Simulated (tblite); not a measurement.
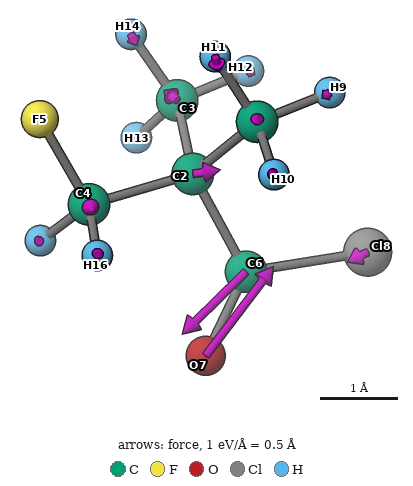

Starting geometry of C$_{5}$H$_{8}$ClFO with the computed forces as purple arrows. Style: ball-and-stick. Shown at a tilt.

Computed with GFN2-xTB geometry optimisation, gas phase in tblite. 

Question: Is this structure relaxed? If not, where do the atoms go?

Answer: It isn't relaxed: the largest force vector, on the O atom, is 3.01 eV/Å. The final displacements follow the starting forces only in part (cosine between the two patterns 0.43). Over 31 geometry steps the energy falls by 0.141 eV. The O atom moves most after the best rigid fit: 0.088 Å. By element the largest moves are O 0.088 Å, Cl 0.063 Å, H 0.055 Å, C 0.042 Å, F 0.032 Å. Some distances before and after: C–O 1.226 → 1.186 Å, C–C 1.533 → 1.508 Å, C–H 1.104 → 1.087 Å, C–C 1.547 → 1.533 Å. Among the angles between lasting bonds that change: C–C–O 121.9° → 127.5°, O–C–Cl 123.7° → 119.3°, C–C–H 112.8° → 110.7°.

Run time: the GFN2-xTB geometry optimisation behind this (16 atoms in its input) took 0.16 s of wall time on one thread of Arm Neoverse V2, with a peak memory of 0.18 GiB. The host was shared with other jobs.
